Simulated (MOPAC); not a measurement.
**CH6SSi2 (SMILES C[SiH]1[SiH2]S1): PM6-D3**

What is the vertical ionisation energy of CH6SSi2 at PM6-D3? 

The calculation is run with MOPAC 23.2.5.

8 further runs of the same task are left out: 1 that didn't finish, 7 set aside as unsound or not needed.

## (1) The system as given

The species is CH6SSi2 (10 atoms), meant as a singlet with charge 0. As SMILES, `C[SiH]1[SiH2]S1`. Geometry: optimised at PM6-D3.

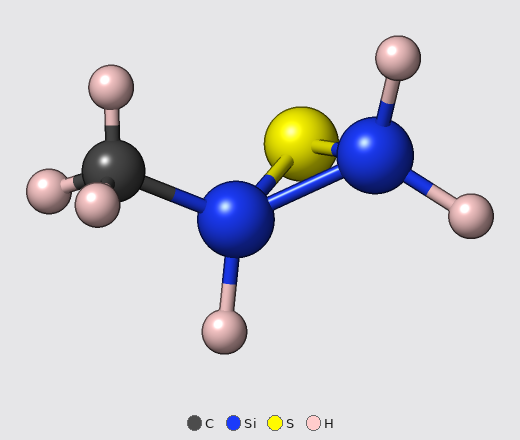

Viewed from a chosen angle; carbon dark grey, silicon blue, sulfur yellow, hydrogen pink.

## (2) Vibrational wavenumbers at PM6-D3

File calc.mop:

```
PM6-D3 FORCE THERMO(200,600,200) AUX(PRECISION=6) T=10M THREADS=1
job CH6SSi2

C     -1.303140 +1     0.768735 +1    -0.718585 +1
Si    -0.310545 +1    -0.476673 +1     0.226837 +1
Si     1.616977 +1    -0.318425 +1     0.791437 +1
S      1.158439 +1    -1.658221 +1    -0.839534 +1
H     -0.700872 +1     1.403559 +1    -1.387436 +1
H     -1.846320 +1     1.441994 +1    -0.032954 +1
H     -2.059356 +1     0.275350 +1    -1.352993 +1
H     -1.274789 +1    -1.271312 +1     1.026591 +1
H      2.146541 +1    -0.911331 +1     2.049393 +1
H      2.520936 +1     0.825222 +1     0.495613 +1
```

On the command line:

```
mopac calc.mop
```

calc.out:

```text
MOPAC v23.2.5
PM6-D3 CALCULATION RESULTS
[...]
           Empirical Formula: C H6 Si2 S  =    10 atoms
      MOLECULAR POINT GROUP   :   C1
[...]
 DIPOLE           X         Y         Z       TOTAL
 POINT-CHG.    -0.600     0.941     5.252     5.370
 HYBRID        -0.860    -0.614    -2.748     2.945
 SUM           -1.460     0.327     2.504     2.917
          GRADIENT NORM =   0.06153
[...]
          ZERO POINT ENERGY      36.689 KCAL/MOL
[...]
 FREQUENCY           101.53         C  1 -- H  6         +34.4% (517.5%)      0.0%
[...]
 FREQUENCY           128.71         C  1 -- Si 2         +25.3% (373.6%)      0.1%
[...]
 FREQUENCY          2114.78         Si 2 -- H  8         +96.7% ( 98.6%)    100.0%
[...]
 FREQUENCY          2671.11         C  1 -- H  7         +51.3% ( 73.7%)     98.0%
[...]
 FREQUENCY          2675.08         C  1 -- H  5         +59.1% ( 79.1%)     99.1%
[...]
 FREQUENCY          2751.57         C  1 -- H  5         +39.6% ( 60.7%)     97.1%
[...]
   TEMP. (K)   PARTITION FUNCTION   H.O.F.    ENTHALPY  HEAT CAPACITY ENTROPY
                                   KCAL/MOL   CAL/MOLE    CAL/K/MOL  CAL/K/MOL
 298.00  VIB.     0.2658D+02                  2684.5048    18.9854    15.5267
         ROT.     0.1571D+06                   888.2803     2.9808    26.7571
         INT.     0.4176D+07                  3572.7851    21.9662    42.2838
         TRA.     0.1059D+28                  1480.4672     4.9680    39.8976
         TOT.                      -19.946    5053.2523    26.9342    82.1814
 200.00  VIB.     0.6258D+01                  1120.0914    12.6621     9.2448
         ROT.     0.8638D+05                   596.1613     2.9808    25.5684
[...]
           FORCE CONSTANT IN CARTESIAN COORDINATES (Millidynes/A)
    ATOM   CHEMICAL       X               Y               Z
   NUMBER   SYMBOL  FORCE CONSTANT  FORCE CONSTANT  FORCE CONSTANT
      1       C        5.746170        5.546996        5.497739
      2      Si        5.319759        4.008201        2.403704
      3      Si        3.542754        4.555800        2.347697
      4       S        0.592622        0.723968        3.222665
      5       H        1.076442        2.792167        1.161352
      6       H        0.917437        0.483229        3.539438
      7       H        0.931505        2.715335        1.319734
      8       H        0.507046        1.936051        0.613037
      9       H        2.038803        0.286428        0.668579
     10       H        0.459681        2.344830        0.190732
[...]
 * JOB ENDED NORMALLY *
[...]
```

Wall time 0.26 s (1 thread of Intel Xeon 6975P-C (Granite Rapids), shared host).

## (3) The doublet cation: the energy at PM6-D3

File input.mop:

```
PM6-D3 CHARGE=1 UHF DOUBLET DISP 1SCF AUX(PRECISION=6) T=10M THREADS=1
CH6SSi2

C -1.303140 1 0.768735 1 -0.718585 1
Si -0.310545 1 -0.476673 1 0.226837 1
Si 1.616977 1 -0.318425 1 0.791437 1
S 1.158439 1 -1.658221 1 -0.839534 1
H -0.700872 1 1.403559 1 -1.387436 1
H -1.846320 1 1.441994 1 -0.032954 1
H -2.059356 1 0.275350 1 -1.352993 1
H -1.274789 1 -1.271312 1 1.026591 1
H 2.146541 1 -0.911331 1 2.049393 1
H 2.520936 1 0.825222 1 0.495613 1
```

On the command line:

```
mopac input.mop
```

input.out:

```text
MOPAC v23.2.5
PM6-D3 CALCULATION RESULTS
[...]
           Empirical Formula: C H6 Si2 S  =    10 atoms
      MOLECULAR POINT GROUP   :   C1
[...]
     SCF FIELD WAS ACHIEVED
[...]
                              SUM =        166.77467 KCAL/MOL = FINAL HEAT OF FORMATION
          TOTAL ENERGY            =       -517.22212 EV
          ELECTRONIC ENERGY       =      -1663.55926 EV
          CORE-CORE REPULSION     =       1146.33714 EV
          COSMO AREA              =        139.83 SQUARE ANGSTROMS
          COSMO VOLUME            =        138.16 CUBIC ANGSTROMS
          IONIZATION POTENTIAL    =         13.367092 EV
          ALPHA SOMO LUMO (EV)    =        -13.367 -5.371
          BETA  SOMO LUMO (EV)    =        -13.970 -7.912
          NO. OF ALPHA ELECTRONS  =         12
          NO. OF BETA  ELECTRONS  =         11
          MOLECULAR WEIGHT        =        106.2894         POINT GROUP:  C1
[...]
                             CARTESIAN COORDINATES
   1    C       -1.303140000     0.768735000    -0.718585000
   2   Si       -0.310545000    -0.476673000     0.226837000
   3   Si        1.616977000    -0.318425000     0.791437000
   4    S        1.158439000    -1.658221000    -0.839534000
   5    H       -0.700872000     1.403559000    -1.387436000
   6    H       -1.846320000     1.441994000    -0.032954000
   7    H       -2.059356000     0.275350000    -1.352993000
   8    H       -1.274789000    -1.271312000     1.026591000
   9    H        2.146541000    -0.911331000     2.049393000
  10    H        2.520936000     0.825222000     0.495613000
           Empirical Formula: C H6 Si2 S  =    10 atoms
[...]
              NET ATOMIC CHARGES AND DIPOLE CONTRIBUTIONS
  ATOM NO.   TYPE          CHARGE      No. of ELECS.   s-Pop       p-Pop       d-Pop
    1          C          -0.858175        4.8582     1.09688     3.76130
    2         Si           0.824776        3.1752     1.13434     1.40718     0.63371
    3         Si           0.754402        3.2456     1.16330     1.51416     0.56814
    4          S          -0.332253        6.3323     1.91737     4.26933     0.14556
    5          H           0.221799        0.7782     0.77820
    6          H           0.225618        0.7744     0.77438
    7          H           0.238345        0.7617     0.76165
    8          H          -0.004463        1.0045     1.00446
    9          H          -0.031315        1.0313     1.03131
   10          H          -0.038735        1.0387     1.03873
 DIPOLE           X         Y         Z       TOTAL
 POINT-CHG.    -0.292     2.733     4.861     5.584
 HYBRID        -0.159    -0.772    -2.430     2.554
 SUM           -0.450     1.961     2.431     3.156
[...]
                    (S**2)  =    0.759019
[...]
 * JOB ENDED NORMALLY *
[...]
```

It took 0.04 s on 1 thread of Intel Xeon 6975P-C (Granite Rapids), shared host.

## (4) Summary of results

At PM6-D3:

| quantity | value |
| --- | --- |
| run 2, PM6-D3: heat of formation | -19.9 kcal/mol |
| run 2, PM6-D3: lowest harmonic wavenumber | 102 cm⁻¹ |
| run 2, PM6-D3: highest harmonic wavenumber | 2752 cm⁻¹ |
| run 2, PM6-D3: zero-point energy | 153.5 kJ/mol |
| doublet cation: total energy | -19.00756 Eh |
| doublet cation: HOMO energy (over α and β) | -13.37 eV |
| doublet cation: LUMO energy (over α and β) | -7.91 eV |
| doublet cation: dispersion energy | -7.26 kJ/mol |
| doublet cation: heat of formation | 166.8 kcal/mol |
| doublet cation: ⟨S²⟩ | 0.759 |
| vertical ionisation energy (to the doublet cation) | 8.097 eV |

**Reading.** Removing an electron at fixed nuclei costs 8.10 eV (187 kcal/mol). All 24 modes (run 2, PM6-D3) are real, so the shape is a minimum at this level.
